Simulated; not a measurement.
# Sr3B: structure types compared, part 2 of 4

Which of 2 starting structures gives the lowest energy for Sr3B? Each is relaxed alike.

DFT PBE, scalar-relativistic, plane waves, PAW.

### 4 Full relaxation (candidate A)

Input file input.yaml:

```yaml
crystal:
  lattice:
    - [5.0917234939, 0.0, 0.0]
    - [0.0, 5.0917234939, 0.0]
    - [0.0, 0.0, 5.0917234939]
  atoms:
    - { symbol: Sr, position: [0.0, 0.5, 0.5] }
    - { symbol: Sr, position: [0.5, 0.0, 0.5] }
    - { symbol: Sr, position: [0.5, 0.5, 0.0] }
    - { symbol: B, position: [0.0, 0.0, 0.0] }
basis:
  ecutwfc: 420
kpoints:
  mp_grid: { grid: [10, 10, 10] }
hamiltonian:
  xc: pbe
scf:
  occupations: { method: gaussian, width: 0.1 }
output:
  forces: true
  stress: true
  eigenvalues: true
relax:
  adjacent_minimum: "off"
  f_tol: 0.01
  max_steps: 80
  cell: { stress_tol: 0.05 }
```

Launch:

```bash
> dft run input.yaml --threads 1 --pin off --max-ram 2560MiB --backend cpu --events-out ev --progress --plain --runs-dir out
```

The log of the run, shortened:

```text
Warning: RAYON_NUM_THREADS=1 ignored (pool sized by the plan → 1); use --threads N
[...]
Pseudopotentials: kind: paw
Pseudopotential: Sr, paw, valence charge 10, recommended cutoff 420 eV (normal), Sr.paw
Pseudopotential: B, paw, valence charge 3, recommended cutoff 420 eV (normal), B.paw
Functional definition: PBE
[...]
Crystal: 4 atoms, lattice volume = 132.006 Å³
[...]
  F+E_penalty+E_count = -10785.18023412 eV   max|allowed force component| = 6.534e-29 eV/Å   (the final SCF, on the basis selected at the relaxed cell)
  cell:  # Å, volume = 132.0062 Å³
    - [5.0917234939, 0.0, 0.0]
    - [0.0, 5.0917234939, 0.0]
    - [0.0, 0.0, 5.0917234939]
  atoms:
    - { symbol: Sr, position: [0.0, 0.49999999999999994, 0.49999999999999994] }
    - { symbol: Sr, position: [0.49999999999999994, 0.0, 0.49999999999999994] }
    - { symbol: Sr, position: [0.49999999999999994, 0.49999999999999994, 0.0] }
    - { symbol: B, position: [0.0, 0.0, 0.0] }
```

Run time: 19 s. Hardware: 1 thread of Arm Neoverse V2, shared host; peak memory 0.42 GiB.

Relaxation path:

| step | energy from step 1 (eV/cell) | largest force component (eV/Å) | pressure (GPa) | volume (Å³) |
| --- | --- | --- | --- | --- |
| 1 | 0.0000 | 0.0000 | -0.01 | 132.01 |
| 2 | 0.0000 | 0.0000 | -0.01 | 132.01 |

Step 1 is the start. Step 2 repeats the geometry before it on a plane-wave basis chosen anew for that cell, so its energy need not be comparable with the rows above.

|  | before | after | change |
| --- | --- | --- | --- |
| a (Å) | 5.092 | 5.092 | 0.0 % |
| b (Å) | 5.092 | 5.092 | 0.0 % |
| c (Å) | 5.092 | 5.092 | 0.0 % |
| volume (Å³/atom) | 33.00 | 33.00 | 0.0 % |
| shortest distance (Å) | 3.600 | 3.600 | 0.0 % |
| space group (0.01 Å) | Pm-3m | Pm-3m | same |

The run keeps the 48 symmetry operations of the start, so it could not have lowered the symmetry.

### 5 Reference for the rattle test (candidate A)

Input file input.yaml:

```yaml
crystal:
  lattice:
    - [-5.0917234939, 0.0, 0.0]
    - [0.0, 0.0, -5.0917234939]
    - [0.0, -10.1834469878, 0.0]
  atoms:
    - { symbol: Sr, position: [0.0, 0.5, 0.75] }
    - { symbol: Sr, position: [0.0, 0.5, 0.25] }
    - { symbol: Sr, position: [0.5, 0.5, 0.0] }
    - { symbol: Sr, position: [0.5, 0.5, 0.5] }
    - { symbol: Sr, position: [0.5, 0.0, 0.75] }
    - { symbol: Sr, position: [0.5, 0.0, 0.25] }
    - { symbol: B, position: [0.0, 0.0, 0.0] }
    - { symbol: B, position: [0.0, 0.0, 0.5] }
basis:
  ecutwfc: 420
kpoints:
  mp_grid: { grid: [6, 6, 4] }
hamiltonian:
  xc: pbe
scf:
  occupations: { method: gaussian, width: 0.1 }
output:
  forces: true
  stress: true
  eigenvalues: true
```

Launch:

```bash
> dft run input.yaml --threads 1 --pin off --max-ram 2560MiB --backend cpu --events-out ev --progress --plain --runs-dir out
```

The log of the run:

```text
Warning: RAYON_NUM_THREADS=1 ignored (pool sized by the plan → 1); use --threads N
Engine: dft, aarch64-unknown-linux-gnu
Pseudopotentials: kind: paw
Pseudopotential: Sr, paw, valence charge 10, recommended cutoff 420 eV (normal), Sr.paw
Pseudopotential: B, paw, valence charge 3, recommended cutoff 420 eV (normal), B.paw
Functional definition: PBE
  parameter kappa = 0.804
  parameter beta = 0.06672455060314922
  exchange = pbe_x(kappa = kappa, mu = beta*pi^2/3)
  correlation = pbe_c(beta = beta)
Crystal: 8 atoms, lattice volume = 264.012 Å³
Basis set: ecut = 420 eV, 5147 PW (Γ), exchange–correlation on 72×72×144 points (8 copies of the dense FFT grid, shifted against one another)
Bands: 41, of which v1, the nominal top of the filled ones, is band 33 counted from 1 (32 counted from 0)
Symmetry: 32 space group operations
Space group: Pm-3m (ITA 221), of the structure as read, at distance tolerance 6.4e-5 Å
k-points: 30 of 144
Non-local potential: Sr, projectors of the file, l = 0: 3, l = 1: 2, l = 2: 2
Non-local potential: B, projectors of the file, l = 0: 2, l = 1: 2, l = 2: 1
PAW form: soft (Blöchl's): semilocal exchange-correlation on the pseudo side does not see the compensation charge
PAW one-centre angular grid: Sr, 110 points (default); XC on 64 Gauss nodes
PAW one-centre angular grid: B, 110 points (default); XC on 64 Gauss nodes
Initial density: superposition of atomic densities (neutral atoms: chi_scale 0, normalization atom), corrected by the library's trained network
Initial wavefunctions: pseudopotential atomic-orbital guess
Functional: x = pbe(κ = 0.804, μ = 0.2195149727645171), c = pbe(β = 0.06672455060314922)
SCF iter   1: F=—  HF=-21570.414178 eV  |F-HF|=—  |Δ(HF+E_count)|=         —  Δρ=4.62e-3  dr2=2.65e-1  ethr=1.77e-3  ⟨swp⟩=14.1  Hψ=8138  notcnv=0
preconditioner: auto → Kerker (q_TF=auto, 2.165 Å⁻¹)  [metal: Δε(μ)=0.013 eV  Ē_g=2.980 eV  σ=0.100 eV  W_gap=0.07  n_scr=46 (ndim 8)  ℏωp=9.7 eV  f_vac=0.000  D(μ)=13.08/eV (n_scr^D=116)]
SCF iter   2: F=—  HF=-21570.386564 eV  |F-HF|=—  |Δ(HF+E_count)|=   2.76e-2  Δρ=1.31e-3  dr2=8.70e-3  ethr=4.02e-4  ⟨swp⟩=2.1  Hψ=1584  notcnv=0  defer=2
SCF iter   3: F=—  HF=-21570.386997 eV  |F-HF|=—  |Δ(HF+E_count)|=   4.33e-4  Δρ=7.85e-4  dr2=3.10e-3  ethr=1.32e-5  ⟨swp⟩=2.0  Hψ=1371  notcnv=0  defer=2
SCF iter   4: F=—  HF=-21570.386945 eV  |F-HF|=—  |Δ(HF+E_count)|=   5.17e-5  Δρ=1.78e-4  dr2=1.71e-4  ethr=4.70e-6  ⟨swp⟩=2.0  Hψ=1492  notcnv=0  defer=2
SCF iter   5: F=—  HF=-21570.386978 eV  |F-HF|=—  |Δ(HF+E_count)|=   3.27e-5  Δρ=8.81e-5  dr2=5.88e-5  ethr=2.59e-7  ⟨swp⟩=2.8  Hψ=2046  notcnv=0  defer=2
SCF iter   6: F=—  HF=-21570.387096 eV  |F-HF|=—  |Δ(HF+E_count)|=   1.19e-4  Δρ=1.92e-5  dr2=2.64e-6  ethr=8.91e-8  ⟨swp⟩=2.0  Hψ=1473  notcnv=0  defer=2
SCF iter   7: F=-21570.387096 eV  HF=-21570.387096 eV  |F-HF|=9.84e-9  |Δ(HF+E_count)|=   5.11e-8  Δρ=2.95e-6  dr2=2.81e-8  ethr=1.52e-10  ⟨swp⟩=11.4  Hψ=6844  notcnv=0
SCF 1 converged in 7 iterations: F = -21570.387096 eV  dr2 = 2.81e-8
SCF converged after 7 iterations
Free energy (F): -21570.387096 eV
Harris-Foulkes:  -21570.387096 eV  (|F-HF|=9.84e-9)
Internal energy: -21570.314100 eV  (E = F + TS)
E sigma→0 (E₀):  -21570.350598 eV
Entropy (-TS):   -0.072997 eV (-9.125 meV/atom)
Fermi energy:    6.814220 eV
--- Per-component energies (eV) ---
  E_band       = -655.044324
  E_kinetic    = 1539.480427
  E_local      = -4184.559524  (includes V_loc(G=0)·N_el)
  E_nonlocal   = 1240.676546
  E_hartree    = 1015.280576
  E_xc         = -1092.317279
  E_vxc        = -1033.085776  (∫ρ·V_xc dr)
  E_paw        = -16324.481732  (= ΣΔE_a)
  E_vpaw       = -248.117268  (= ΣTr[D̂ρ^β])
  E_aug_tail   = -0.000011  (compensation charges beyond the density's cutoff)
  E_ewald      = -3764.393104
  E_smearing   = -0.072997  (= −TS)
  E_closure    = 0.000000  (closes the sum)
  Σ components = -21570.387096   (vs F -21570.387096, Δ=0.00e0)
--- Forces (eV/Å), atoms counted from 1 ---
  atom   1  Sr     0.00000000     0.00000000     0.00000000
  atom   2  Sr     0.00000000     0.00000000     0.00000000
  atom   3  Sr     0.00000000     0.00000000     0.00000000
  atom   4  Sr     0.00000000     0.00000000     0.00000000
  atom   5  Sr     0.00000000     0.00000000     0.00000000
  atom   6  Sr     0.00000000     0.00000000     0.00000000
  atom   7  B      0.00000000     0.00000000    -0.00000000
  atom   8  B      0.00000000     0.00000000    -0.00000000
  max |Σ_I F_I| component: 2.76e-30 eV/Å
--- Stress (GPa, compression-positive) ---
       -0.061590       0.000000       0.000000
        0.000000       0.075518       0.000000
        0.000000       0.000000      -0.061590
  P = ⅓ Tr σ = -0.0159 GPa (-0.159 kbar)
--- Band table (eV; the first three rows and the last of 30) ---
  k-point 0: bands = ["-29.1141", "-29.0714", "-29.0336", "-28.9909", "-28.9885", "-28.9881", "-11.4371", "-11.4367", "-11.4367", "-11.3214", "-11.3214", "-11.1645", "-11.1334", "-11.0555", "-11.0555", "-11.0033", "-10.9888", "-10.9888", "-10.9867", "-10.8602", "-10.8602", "-10.8013", "-10.8012", "-10.8012", "1.3317", "1.9654", "4.4818", "4.6359", "6.3189", "6.8336", "6.8336", "7.2188", "7.2224", "7.5724", "7.5724", "7.5751", "7.6721", "7.6721", "7.6730", "8.0944", "8.5057"]
  k-point 1: bands = ["-29.1098", "-29.0819", "-29.0231", "-28.9951", "-28.9884", "-28.9882", "-11.4233", "-11.4233", "-11.4171", "-11.3435", "-11.3435", "-11.2664", "-11.0391", "-11.0391", "-11.0230", "-11.0009", "-10.9941", "-10.9941", "-10.9892", "-10.8530", "-10.8530", "-10.8302", "-10.8108", "-10.8108", "1.4073", "1.8483", "4.6249", "4.7024", "6.1707", "6.6816", "6.8902", "6.8902", "7.3023", "7.3023", "7.3526", "7.7220", "7.9088", "7.9951", "7.9951", "8.0150", "8.2435"]
  k-point 2: bands = ["-29.0981", "-29.0981", "-29.0069", "-29.0069", "-28.9883", "-28.9883", "-11.3874", "-11.3874", "-11.3874", "-11.3874", "-11.3584", "-11.3584", "-11.0114", "-11.0114", "-11.0114", "-11.0114", "-10.9950", "-10.9950", "-10.9100", "-10.9100", "-10.8331", "-10.8331", "-10.8331", "-10.8331", "1.6085", "1.6085", "4.7838", "4.7838", "6.1702", "6.1702", "7.0531", "7.0531", "7.0531", "7.0531", "7.7297", "7.7297", "7.8543", "7.8543", "8.2683", "8.2683", "8.4161"]
  k-point 29: bands = ["-29.0329", "-29.0329", "-29.0292", "-29.0292", "-29.0292", "-29.0292", "-11.6158", "-11.6158", "-11.3407", "-11.3407", "-11.2588", "-11.2588", "-11.2588", "-11.2588", "-10.9696", "-10.9696", "-10.8608", "-10.8608", "-10.8608", "-10.8608", "-10.8559", "-10.8559", "-10.7768", "-10.7768", "2.1058", "2.1058", "5.8420", "5.8420", "5.8420", "5.8420", "6.5632", "6.5632", "6.6854", "6.6854", "7.5823", "7.5823", "7.5823", "7.5823", "8.2426", "8.2426", "9.6315"]
```

It took 16 s on 1 thread of Arm Neoverse V2, shared host.

The SCF converged, but the job hit its time limit in the analysis after it, so its record is incomplete and it isn't used below.

The cell is 2 times the relaxed one, so that distortions of longer period can show.

### 6 Candidate B: anti-AlF3 type (R-3c, No. 167)

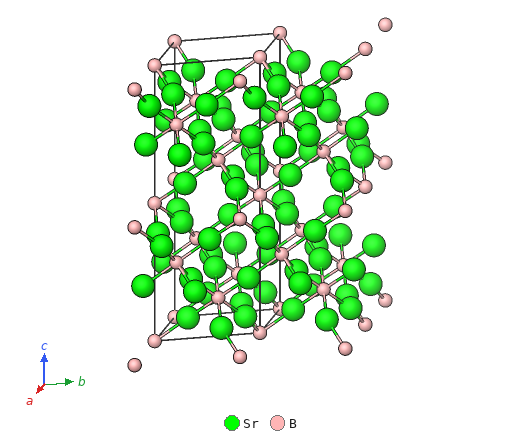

The start of candidate B, seen slightly off an axis (strontium green, boron pink); 2×2×1 cells, with atoms on the faces drawn twice.

```cif
data_structure
_symmetry_space_group_name_H-M 'R-3c:H'
_symmetry_Int_Tables_number 167
_cell_length_a 6.7878
_cell_length_b 6.7878
_cell_length_c 17.1347
_cell_angle_alpha 90.000
_cell_angle_beta 90.000
_cell_angle_gamma 120.000
_cell_volume 683.71
loop_
_atom_site_label
_atom_site_type_symbol
_atom_site_symmetry_multiplicity
_atom_site_Wyckoff_symbol
_atom_site_fract_x
_atom_site_fract_y
_atom_site_fract_z
_atom_site_occupancy
Sr1 Sr 18 e 0.09417 0.33333 0.08333 1
B1 B 6 b 0.33333 0.66667 0.16667 1
```

### 7 Quick check of gap, pressure and forces (candidate B)

Input file input.yaml:

```yaml
crystal:
  lattice:
    - [3.3939189401, 1.9594800136, 5.7115713069]
    - [-3.3939189401, 1.9594800136, 5.7115713069]
    - [0.0, -3.9189600273, 5.7115713069]
  atoms:
    - { symbol: Sr, position: [0.1775, 0.3225, 0.75] }
    - { symbol: Sr, position: [0.75, 0.1775, 0.3225] }
    - { symbol: Sr, position: [0.3225, 0.75, 0.1775] }
    - { symbol: Sr, position: [0.8225, 0.6775, 0.25] }
    - { symbol: Sr, position: [0.25, 0.8225, 0.6775] }
    - { symbol: Sr, position: [0.6775, 0.25, 0.8225] }
    - { symbol: B, position: [0.5, 0.5, 0.5] }
    - { symbol: B, position: [0.0, 0.0, 0.0] }
basis:
  ecutwfc: 420
kpoints:
  mp_grid: { grid: [3, 3, 3] }
hamiltonian:
  xc: pbe
scf:
  occupations: { method: gaussian, width: 0.1 }
  lower_state_search: "off"
output:
  forces: true
  stress: true
  eigenvalues: true
```

Launch:

```bash
> dft run input.yaml --threads 1 --pin off --max-ram 2560MiB --backend cpu --events-out ev --progress --plain --runs-dir out
```

The log of the run:

```text
Warning: RAYON_NUM_THREADS=1 ignored (pool sized by the plan → 1); use --threads N
Engine: dft, aarch64-unknown-linux-gnu
Pseudopotentials: kind: paw
Pseudopotential: Sr, paw, valence charge 10, recommended cutoff 420 eV (normal), Sr.paw
Pseudopotential: B, paw, valence charge 3, recommended cutoff 420 eV (normal), B.paw
Functional definition: PBE
  parameter kappa = 0.804
  parameter beta = 0.06672455060314922
  exchange = pbe_x(kappa = kappa, mu = beta*pi^2/3)
  correlation = pbe_c(beta = beta)
Crystal: 8 atoms, lattice volume = 227.903 Å³
Basis set: ecut = 420 eV, 4465 PW (Γ), exchange–correlation on 96×96×96 points (8 copies of the dense FFT grid, shifted against one another)
Bands: 41, of which v1, the nominal top of the filled ones, is band 33 counted from 1 (32 counted from 0)
Symmetry: 12 space group operations
Space group: R-3c (ITA 167), of the structure as read, at distance tolerance 6.1e-5 Å
k-points: 6 of 27
Non-local potential: Sr, projectors of the file, l = 0: 3, l = 1: 2, l = 2: 2
Non-local potential: B, projectors of the file, l = 0: 2, l = 1: 2, l = 2: 1
PAW form: soft (Blöchl's): semilocal exchange-correlation on the pseudo side does not see the compensation charge
PAW one-centre angular grid: Sr, 110 points (default); XC on 64 Gauss nodes
PAW one-centre angular grid: B, 110 points (default); XC on 64 Gauss nodes
Initial density: superposition of atomic densities (neutral atoms: chi_scale 0, normalization atom), corrected by the library's trained network
Initial wavefunctions: pseudopotential atomic-orbital guess
Functional: x = pbe(κ = 0.804, μ = 0.2195149727645171), c = pbe(β = 0.06672455060314922)
SCF iter   1: F=—  HF=-21568.109639 eV  |F-HF|=—  |Δ(HF+E_count)|=         —  Δρ=4.07e-3  dr2=1.21e-1  ethr=1.77e-3  ⟨swp⟩=12.0  Hψ=1449  notcnv=0
preconditioner: auto → Kerker (q_TF=auto, 2.219 Å⁻¹)  [metal: Δε(μ)=0.061 eV  Ē_g=2.916 eV  σ=0.100 eV  W_gap=0.31  n_scr=52 (ndim 8)  ℏωp=10.4 eV  f_vac=0.000  D(μ)=9.24/eV (n_scr^D=64)]
SCF iter   2: F=—  HF=-21568.098173 eV  |F-HF|=—  |Δ(HF+E_count)|=   1.15e-2  Δρ=2.11e-3  dr2=3.43e-2  ethr=1.83e-4  ⟨swp⟩=1.2  Hψ=300  notcnv=0
SCF iter   3: F=—  HF=-21568.093418 eV  |F-HF|=—  |Δ(HF+E_count)|=   4.76e-3  Δρ=7.36e-4  dr2=3.72e-3  ethr=5.20e-5  ⟨swp⟩=2.0  Hψ=253  notcnv=0
SCF iter   4: F=—  HF=-21568.092770 eV  |F-HF|=—  |Δ(HF+E_count)|=   6.47e-4  Δρ=2.37e-4  dr2=2.82e-4  ethr=5.64e-6  ⟨swp⟩=2.0  Hψ=270  notcnv=0
SCF iter   5: F=—  HF=-21568.092740 eV  |F-HF|=—  |Δ(HF+E_count)|=   3.05e-5  Δρ=5.17e-5  dr2=6.91e-6  ethr=4.28e-7  ⟨swp⟩=2.0  Hψ=293  notcnv=0
SCF iter   6: F=—  HF=-21568.092521 eV  |F-HF|=—  |Δ(HF+E_count)|=   2.19e-4  Δρ=9.38e-6  dr2=2.37e-7  ethr=1.05e-8  ⟨swp⟩=3.0  Hψ=446  notcnv=0
SCF iter   7: F=-21568.092521 eV  HF=-21568.092521 eV  |F-HF|=2.62e-9  |Δ(HF+E_count)|=   9.46e-8  Δρ=2.79e-6  dr2=2.52e-8  ethr=1.52e-10  ⟨swp⟩=10.3  Hψ=1237  notcnv=0
SCF 1 converged in 7 iterations: F = -21568.092521 eV  dr2 = 2.52e-8
SCF converged after 7 iterations
Free energy (F): -21568.092521 eV
Harris-Foulkes:  -21568.092521 eV  (|F-HF|=2.62e-9)
Internal energy: -21568.045620 eV  (E = F + TS)
E sigma→0 (E₀):  -21568.069071 eV
Entropy (-TS):   -0.046901 eV (-5.863 meV/atom)
Fermi energy:    8.400324 eV
--- Per-component energies (eV) ---
  E_band       = -533.905612
  E_kinetic    = 1593.902618
  E_local      = -4327.853821  (includes V_loc(G=0)·N_el)
  E_nonlocal   = 1246.931966
  E_hartree    = 1130.114109
  E_xc         = -1110.924402
  E_vxc        = -1057.920959  (∫ρ·V_xc dr)
  E_paw        = -16326.192991  (= ΣΔE_a)
  E_vpaw       = -249.191042  (= ΣTr[D̂ρ^β])
  E_aug_tail   = -0.000011  (compensation charges beyond the density's cutoff)
  E_ewald      = -3774.023087
  E_smearing   = -0.046901  (= −TS)
  E_closure    = 0.000000  (closes the sum)
  Σ components = -21568.092521   (vs F -21568.092521, Δ=0.00e0)
--- Forces (eV/Å), atoms counted from 1 ---
  atom   1  Sr    -1.05722700    -0.00000000     0.00000000
  atom   2  Sr     0.52861350    -0.91558544    -0.00000000
  atom   3  Sr     0.52861350     0.91558544     0.00000000
  atom   4  Sr     1.05722700    -0.00000000    -0.00000000
  atom   5  Sr    -0.52861350     0.91558544     0.00000000
  atom   6  Sr    -0.52861350    -0.91558544    -0.00000000
  atom   7  B     -0.00000000    -0.00000000    -0.00000000
  atom   8  B      0.00000000     0.00000000    -0.00000000
  max |Σ_I F_I| component: 2.22e-16 eV/Å
--- Stress (GPa, compression-positive) ---
       18.313934       0.000000       0.000000
        0.000000      18.313934       0.000000
        0.000000       0.000000      18.209224
  P = ⅓ Tr σ = 18.2790 GPa (182.790 kbar)
--- Band table (eV; the first three rows and the last of 6) ---
  k-point 0: bands = ["-26.9439", "-26.8076", "-26.8073", "-26.8073", "-26.7487", "-26.7487", "-9.9647", "-9.4976", "-9.4976", "-9.4751", "-9.4508", "-9.4056", "-9.4056", "-8.9617", "-8.9266", "-8.9266", "-8.7365", "-8.6845", "-8.6845", "-8.5860", "-8.5860", "-8.5845", "-8.5417", "-8.5417", "1.5283", "4.6944", "5.7263", "6.0059", "6.0303", "6.0303", "7.5542", "8.7653", "8.7653", "9.1429", "9.1429", "9.2735", "9.3607", "9.3607", "9.5972", "10.2743", "10.6117"]
  k-point 1: bands = ["-26.9101", "-26.8419", "-26.7930", "-26.7930", "-26.7636", "-26.7634", "-9.7993", "-9.5756", "-9.4192", "-9.4068", "-9.3198", "-9.2431", "-9.2030", "-9.0572", "-9.0417", "-8.9317", "-8.8765", "-8.7841", "-8.7806", "-8.7461", "-8.6041", "-8.6041", "-8.5940", "-8.5915", "2.1392", "3.5397", "6.0786", "6.6338", "6.8825", "6.9311", "7.5495", "8.0244", "8.2057", "8.4854", "8.9244", "9.0657", "9.2626", "9.3997", "9.6187", "9.7497", "10.0368"]
  k-point 2: bands = ["-26.9013", "-26.8101", "-26.8099", "-26.8081", "-26.7898", "-26.7464", "-9.7305", "-9.4396", "-9.4173", "-9.3937", "-9.3693", "-9.2177", "-9.1463", "-9.0274", "-9.0192", "-8.9937", "-8.9396", "-8.8379", "-8.7908", "-8.7854", "-8.6725", "-8.6607", "-8.6443", "-8.5400", "2.2407", "3.7565", "6.0142", "6.2822", "6.5567", "7.4757", "7.6862", "7.8656", "8.4357", "8.7394", "8.7590", "9.2256", "9.2605", "9.3261", "9.4766", "9.5304", "9.9507"]
  k-point 5: bands = ["-26.8660", "-26.8593", "-26.8126", "-26.7955", "-26.7717", "-26.7612", "-9.5691", "-9.5532", "-9.3118", "-9.2820", "-9.2644", "-9.2045", "-9.1740", "-9.1503", "-9.0763", "-8.9900", "-8.9587", "-8.8774", "-8.8223", "-8.7791", "-8.7781", "-8.6618", "-8.6426", "-8.5773", "2.9244", "2.9431", "6.3820", "6.6972", "6.7182", "7.6068", "7.6229", "8.1046", "8.1881", "8.4587", "8.4876", "8.9249", "8.9392", "9.3721", "9.3787", "9.4619", "10.2347"]
```

Wall time 3.1 s (1 thread of Arm Neoverse V2, shared host); peak memory 0.41 GiB.

Read-out: pressure 18.3 GPa, largest force 1.06 eV/Å, gap on this mesh none (metal). Stress or forces are large, so a loose relaxation on a coarse mesh comes first.

[end of part 2 of 4]
